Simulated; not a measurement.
# Into the barrier: Co/C/Co

The density of states of Co/C/Co, layer by layer along the current (PBE). Dotted lines bound the barrier, the dashed one is the Fermi level; the scale's end colour stands for higher values too. The parts are Co hcp (0001), C diamond (111) and Co hcp (0001). To fit on one net, parts of the stack are strained in the plane by up to 1.4 %. The stack stands between vacuum, so its outermost layers are free surfaces.

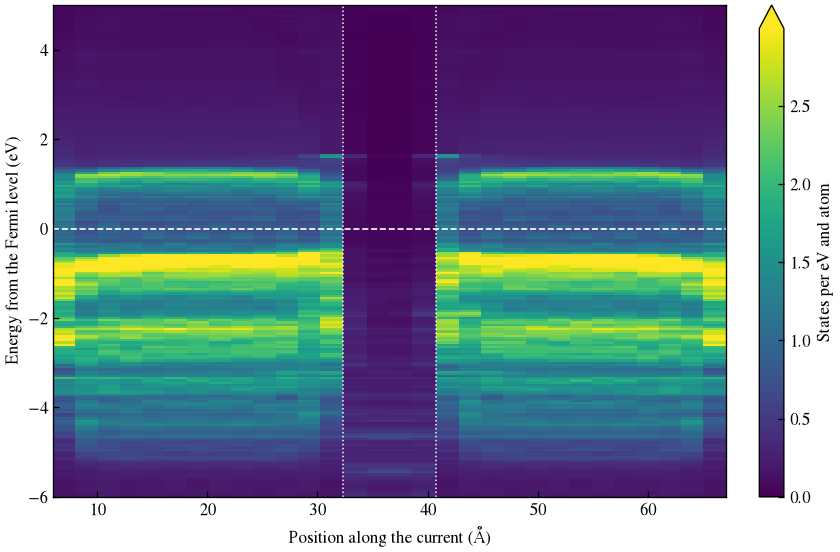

Within 0.15 eV of the Fermi level the layers inside both electrodes have about 0.83 states per eV and atom; the barrier's first layer has 0.076 (C), its last one 0.075 (C), and those between them about 0.036.

Unless a measurement is named, the values are calculated.

Run time: 7.2 min on 4 threads of AMD EPYC 9R14 (Zen 4), shared host (SCF, transmission and DOS, PBE, spin-polarised, Co13C4, 34 atoms, k-mesh 12×12×1, cutoff 420 eV).
